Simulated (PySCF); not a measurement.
C$_{5}$H$_{9}$O$_{3}$ (charge −1): NMR shielding calculation

System: C$_{5}$H$_{9}$O$_{3}$, charge −1, SMILES CCCCOC(=O)[O-].
Method: GIAO PBE0/pcSseg-0 NMR shielding, non-relativistic, IEF-PCM methanol (PySCF 2.14.0).

The geometry comes from this level: GFN2-xTB. It belongs to a series of runs on one base structure; here: solvent methanol; PBE0/pcSseg-0. Figures and captions count atoms from 1; the log counts them from 0 in places.

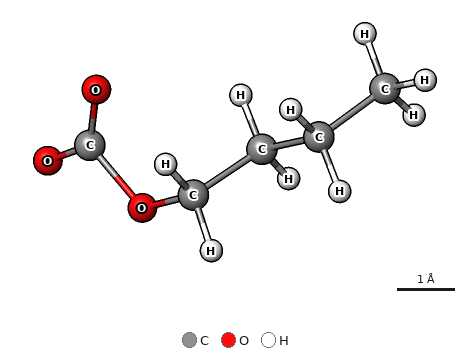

The structure (ball-and-stick view, seen at a tilt). Bond lengths as drawn: C–C 1.52 to 1.53 Å, C–H 1.09 to 1.10 Å and C–O 1.22 to 1.48 Å.

**Input**
```
{"job": {"kind": "nmr", "xc": "PBE0", "basis": "pcSseg-0", "solvent": "methanol", "pop": true}, "charge": -1, "multiplicity": 1}
C     -2.524632     0.457720     0.459561
C     -1.353367    -0.252241    -0.210961
C     -0.074516    -0.137792     0.610429
C      1.126778    -0.795129    -0.081847
O      2.285620    -0.719134     0.682161
C      3.025435     0.562745     0.609721
O      2.544607     1.407698    -0.130474
O      4.015015     0.551463     1.318276
H     -2.299126     1.514642     0.582758
H     -2.714042     0.032995     1.443897
H     -3.432530     0.365730    -0.136480
H     -1.600870    -1.308385    -0.355868
H     -1.183114     0.184949    -1.197649
H     -0.212706    -0.601243     1.591021
H      0.179846     0.912057     0.762231
H      1.284165    -0.300396    -1.052953
H      0.926440    -1.863649    -0.254271
```

The first line tells a small driver script what to run in PySCF; the rest is the geometry in Å.

Machine: 1 CPU thread, shared host.

Command:
```bash
OMP_NUM_THREADS=1 python <driver script> task.json out
```

**Output**
```
coarse grid: 14272 points
cycle   1  E = -420.1844108841  dE =  9.624e-01  |g| = 1.095e+00  |ddm| = 4.045e+00
cycle   2  E = -419.9969374507  dE =  1.875e-01  |g| = 1.514e+00  |ddm| = 2.527e+00
cycle   3  E = -420.4022351276  dE = -4.053e-01  |g| = 1.176e-01  |ddm| = 1.494e+00
cycle   4  E = -420.4045560957  dE = -2.321e-03  |g| = 5.586e-02  |ddm| = 1.819e-01
cycle   5  E = -420.4050543621  dE = -4.983e-04  |g| = 1.409e-02  |ddm| = 5.965e-02
cycle   6  E = -420.4050938136  dE = -3.945e-05  |g| = 3.016e-03  |ddm| = 1.477e-02
cycle   7  E = -420.4050956003  dE = -1.787e-06  |g| = 1.057e-03  |ddm| = 3.697e-03
final grid: 138016 points
cycle   8  E = -420.3255411518  dE = -2.951e-05  |g| = 7.322e-03  |ddm| = 2.682e-02
cycle   9  E = -420.3255349694  dE =  6.182e-06  |g| = 9.366e-03  |ddm| = 1.660e-02
cycle  10  E = -420.3255522195  dE = -1.725e-05  |g| = 6.672e-04  |ddm| = 9.393e-03
cycle  11  E = -420.3255523071  dE = -8.757e-08  |g| = 1.317e-04  |ddm| = 7.126e-04
cycle  12  E = -420.3255523088  dE = -1.708e-09  |g| = 1.004e-04  |ddm| = 2.047e-04
cycle  13  E = -420.3255523106  dE = -1.774e-09  |g| = 1.160e-05  |ddm| = 9.633e-05
cycle  14  E = -420.3255523106  dE = -2.433e-11  |g| = 4.757e-06  |ddm| = 1.367e-05
```

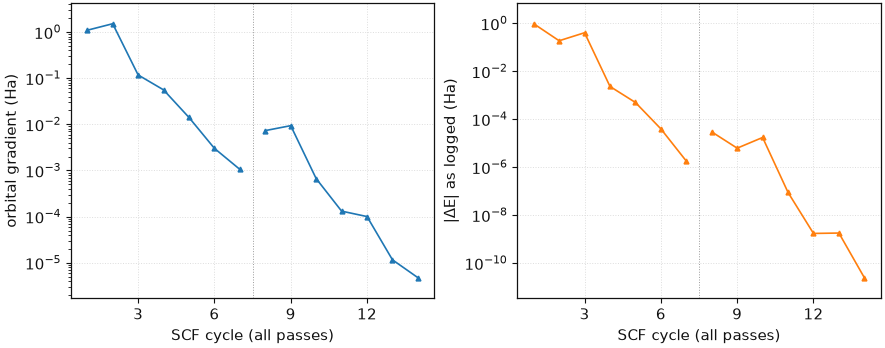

Convergence of the self-consistent field: orbital gradient and size of the energy change against the SCF cycle. The dotted line marks the change from a coarse to the final integration grid. The first 7 cycles use a coarse grid, the final grid takes over at cycle 8, and the field converges after 14 cycles in all.

```
converged SCF energy = -420.3255523106

GIAO shielding tensors (ppm)
atom      isotropic    diamagn.    paramagn.     s11        s22        s33       span
  0 C      177.864     245.268     -67.405    165.695    171.559    196.336     30.641
  1 C      174.906     246.321     -71.415    165.316    173.539    185.864     20.548
  2 C      157.493     246.919     -89.426    127.155    158.832    186.493     59.338
  3 C      127.721     246.381    -118.660     92.158    122.092    168.914     76.756
  4 O      184.247     405.478    -221.231     47.796    198.734    306.211    258.415
  5 C       29.572     240.334    -210.761    -68.341     44.422    112.637    180.978
  6 O      108.622     400.346    -291.724    -35.526     55.594    305.798    341.324
  7 O       94.481     394.370    -299.889    -49.955     44.302    289.095    339.050
  8 H       32.230      28.466       3.764     27.865     30.832     37.994     10.129
  9 H       32.217      29.169       3.048     27.904     30.488     38.258     10.354
 10 H       31.954      28.963       2.991     27.136     29.049     39.677     12.541
 11 H       32.140      32.025       0.115     26.880     31.922     37.618     10.738
 12 H       32.176      30.901       1.275     26.890     32.356     37.281     10.391
 13 H       32.156      32.917      -0.760     27.590     33.035     35.844      8.254
 14 H       31.665      31.378       0.287     26.497     32.928     35.571      9.074
 15 H       28.935      29.901      -0.966     24.490     30.577     31.736      7.246
 16 H       29.386      31.148      -1.761     23.641     30.797     33.721     10.080
```

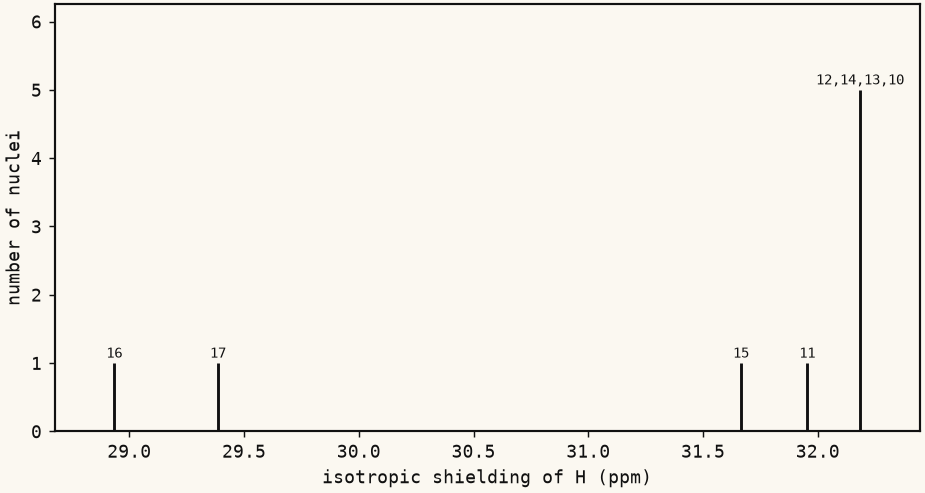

Isotropic shieldings of the hydrogen nuclei in this fixed geometry, labelled by atom number; shielding grows to the right, so chemical shift grows to the left. The least shielded is H16 (28.9 ppm), the most shielded H9 (32.2 ppm).

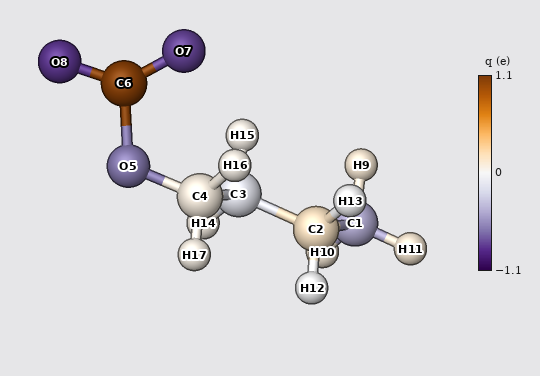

ESP-fitted charges, as the colour of each atom (ball-and-stick view, seen at a tilt; atoms are numbered from 1 in the order of the input). By element: C −0.43 to +1.06, O −0.83 to −0.62 and H −0.01 to +0.11 e.

**Key numbers**

```tsv
quantity	value
outcome	converged
total energy	−420.325552 hartree
HOMO	−6.22 eV
LUMO	2.64 eV
isotropic shielding, C	29.6 to 177.9 ppm
isotropic shielding, O	94.5 to 184.2 ppm
isotropic shielding, H	28.9 to 32.2 ppm
wall time	12 s
peak memory	0.58 GiB
```

Settings chosen away from the usual ones: solvent methanol; PBE0/pcSseg-0.

Hardware: one thread of Arm Neoverse V1. The machine was shared with other jobs.
